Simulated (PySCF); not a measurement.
Excited-state calculation, with input and output: C3H8GaN

C3H8GaN, SMILES CC#[C][GaH2-][NH3+], computed with TDDFT LC-wPBE/def2-SVPD, vertical, gas phase, core orbitals frozen in the response (PySCF 2.14.0).

The run did not end well. The geometry comes from this level: GFN2-xTB.

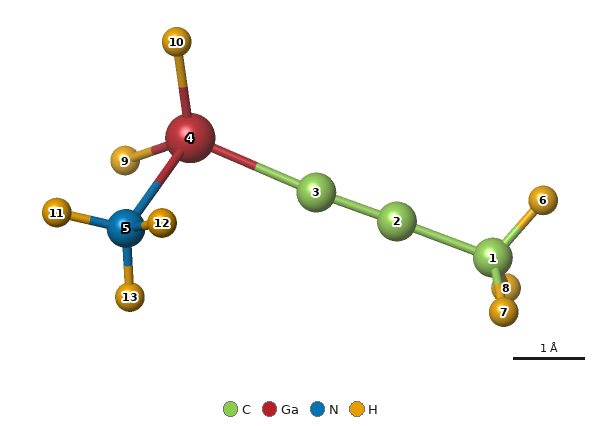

The structure as given in the input (ball-and-stick view, seen at a tilt; atoms are numbered from 1 in the order of the input). Sticks mark near contacts. Bond lengths as drawn: C–C 1.21 to 1.45 Å, C–Ga 1.94 Å, C–H 1.09 Å, Ga–H 1.54 Å, Ga–N 2.15 Å and H–N 1.02 Å.

**Input file**
```
{"job": {"kind": "uv", "xc": "LC-wPBE", "basis": "def2-SVPD", "nstates": 25, "ntriplets": 0, "tda": false, "scf": {"damp": 0.9, "max_cycle": 66}, "max_iter": 2}, "charge": 0, "multiplicity": 1}
C      2.996873    -0.435241    -0.114080
C      1.638034    -0.022232     0.180366
C      0.493323     0.305518     0.410188
Ga    -1.278266     0.938069     0.887493
N     -2.445054    -0.327804    -0.403408
H      3.507323    -0.719217     0.806600
H      2.994134    -1.289318    -0.792444
H      3.543136     0.384213    -0.582028
H     -1.717345     2.314117     0.341512
H     -1.856673     0.495830     2.249054
H     -3.448090    -0.167388    -0.323699
H     -2.259705    -1.305704    -0.182943
H     -2.172076    -0.170358    -1.372932
```

The first line tells a small driver script what to run in PySCF; the rest is the geometry in Å.

Run on 1 CPU thread, shared host.

Launched with:
```bash
OMP_NUM_THREADS=1 python <driver script> task.json out
```

**The program's output**
```
damping 0.90 in the first 6 cycles
final grid: 100888 points
cycle   1  E = -2097.9073751926  dE = -1.528e-01  |g| = 5.919e-01  |ddm| = 5.536e+00
cycle   2  E = -2097.9281568942  dE = -2.078e-02  |g| = 4.730e-01  |ddm| = 2.607e-01
cycle   3  E = -2097.9413540121  dE = -1.320e-02  |g| = 3.834e-01  |ddm| = 2.120e-01
cycle   4  E = -2097.9501000677  dE = -8.746e-03  |g| = 3.151e-01  |ddm| = 1.771e-01
cycle   5  E = -2097.9561128930  dE = -6.013e-03  |g| = 2.624e-01  |ddm| = 1.514e-01
cycle   6  E = -2097.9697050292  dE = -1.359e-02  |g| = 2.045e-01  |ddm| = 1.364e+00
cycle   7  E = -2097.9694351739  dE =  2.699e-04  |g| = 2.309e-01  |ddm| = 8.157e-01
cycle   8  E = -2097.9751107403  dE = -5.676e-03  |g| = 1.090e-02  |ddm| = 3.687e-01
cycle   9  E = -2097.9751446418  dE = -3.390e-05  |g| = 4.635e-03  |ddm| = 7.925e-02
cycle  10  E = -2097.9751511469  dE = -6.505e-06  |g| = 2.484e-03  |ddm| = 2.707e-02
cycle  11  E = -2097.9751524777  dE = -1.331e-06  |g| = 3.288e-04  |ddm| = 8.960e-03
cycle  12  E = -2097.9751525211  dE = -4.336e-08  |g| = 1.078e-04  |ddm| = 1.867e-03
cycle  13  E = -2097.9751525284  dE = -7.361e-09  |g| = 3.616e-05  |ddm| = 5.846e-04
cycle  14  E = -2097.9751525294  dE = -9.986e-10  |g| = 1.282e-05  |ddm| = 1.577e-04
converged SCF energy = -2097.9751525294

Static polarisability (au): isotropic 75.957, principal 62.772 64.433 100.667

Singlet excitations
state   eV       nm        f      main configurations
  1   5.9314    209.0   0.00032   H->L 0.24, H->L+1 0.20, H->L+5 0.11
  2   6.4561    192.0   0.01001   H->L+4 0.17, H-1->L 0.17, H-1->L+1 0.12
  3   6.6544    186.3   0.00009   H-1->L+4 0.43, H-1->L+6 0.15, H-1->L+10 0.15
  4   7.0677    175.4   0.00834   H->L 0.43, H->L+1 0.16, H-2->L 0.10
  5   7.2361    171.3   0.02183   H->L+1 0.32, H-2->L 0.26, H->L+2 0.10
  6   7.3654    168.3   0.05245   H-1->L 0.38, H-1->L+1 0.30, H-1->L+2 0.17
  7   7.9533    155.9   0.05633   H->L+2 0.40, H-2->L+1 0.28
  8   7.9907    155.2   0.39891   H-3->L 0.22, H-1->L+1 0.19, H-1->L 0.17
  9   8.2500    150.3   0.07572   H-3->L 0.30, H-3->L+1 0.15, H-1->L+1 0.11
 10   8.2642    150.0   0.01408   H->L+3 0.50, H-2->L+2 0.13
 11   8.4722    146.3   0.11592   H-2->L 0.29, H->L+5 0.15, H->L 0.12
 12   8.7218    142.2   0.38187   H-1->L+3 0.30, H-1->L+2 0.22, H->L+4 0.22
 13   8.9009    139.3   0.03281   H->L+5 0.47, H-2->L 0.14
 14   8.9902    137.9   0.21545   H->L+4 0.21, H-1->L+2 0.12
 15   9.0012    137.7   0.07290   H-2->L+1 0.19, H->L+3 0.17, H->L+8 0.14
 16   9.0422    137.1   0.03728   H-4->L 0.30, H-3->L 0.13, H-3->L+1 0.12
 17   9.1547    135.4   0.27830   H->L+6 0.39, H-3->L+1 0.12, H-4->L 0.12
 18   9.3267    132.9   0.09601   H-1->L+7 0.27, H-1->L+5 0.21, H->L+6 0.19
 19   9.3669    132.4   0.00680   H-1->L+3 0.16, H-1->L+4 0.14, H-1->L+6 0.14
 20   9.3741    132.3   0.00979   H-1->L+3 0.20, H-1->L+4 0.16, H-1->L+2 0.13
 21   9.4201    131.6   0.00467   H->L+7 0.37, H->L+8 0.09
 22   9.4432    131.3   0.10920   H-4->L 0.17, H-1->L+5 0.17, H-3->L+1 0.11
 23   9.6150    128.9   0.04279   H-2->L+5 0.17, H-3->L+4 0.15, H->L+3 0.09
 24   9.6778    128.1   0.00752   H-2->L+4 0.45, H->L+10 0.20
 25   9.7909    126.6   0.21041   H-1->L+7 0.19, H-3->L+2 0.18, H-3->L+3 0.09
```

**Outcome**

| quantity | value |
| --- | --- |
| outcome | not converged |
| total energy | −2097.975153 hartree |
| HOMO | −9.40 eV |
| LUMO | 1.34 eV |
| dipole moment | 4.83 D |
| mean polarisability | 75.96 a.u. |
| lowest excitation | 5.93 eV |
| wall time | 32 s |
| peak memory | 0.83 GiB |

Some settings of this run were drawn to be unusual or wrong. The run did not converge. At least one of its steps failed, so the values that rest on that step are not results. Spin–orbit coupling is left out, which matters for the heavy atoms. Checks after the run noted: response equations did not converge.

Hardware used: one thread of Intel Xeon Platinum 8488C. The machine was shared with other jobs.
